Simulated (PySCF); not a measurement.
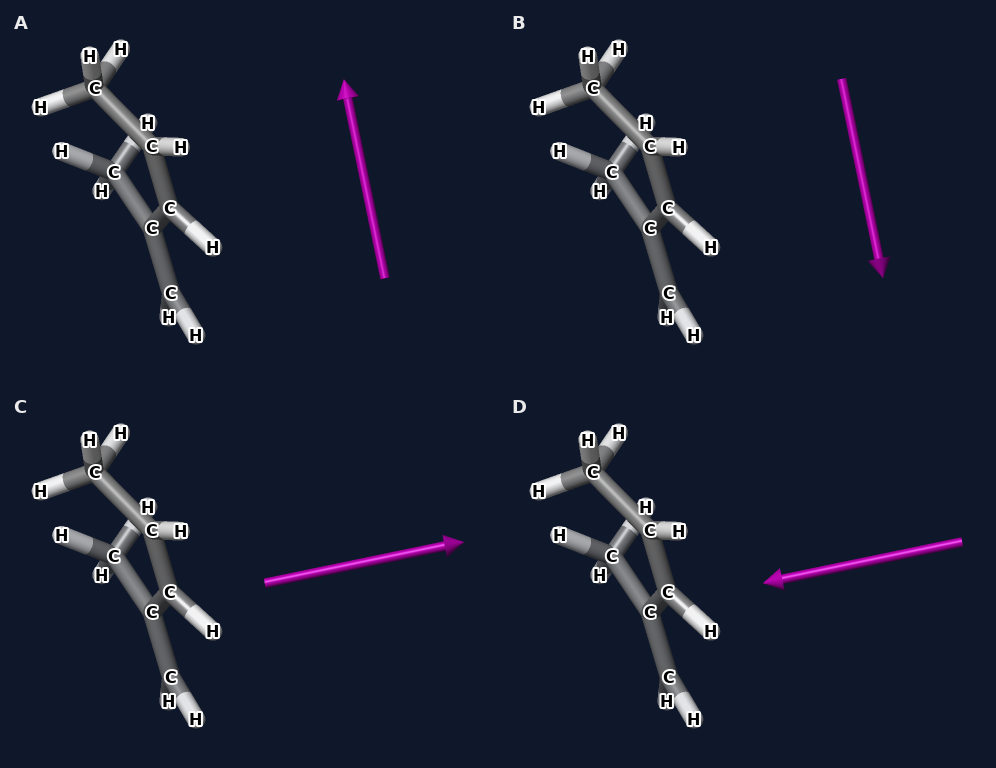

The same molecule four times, each with an arrow. Geometry: a frame of a GFN2-xTB molecular-dynamics simulation, not a minimum. Level of theory: PBE0/pcSseg-1, gas phase (PySCF 2.14.0).

Which arrow points along the dipole moment, from the negative to the positive end?

Answer. A. The dipole moment is 0.81 D.

Run time: the PBE0/pcSseg-1 NMR shielding run behind this (16 atoms in its input) took 42 s of wall time on one thread (processor not recorded).
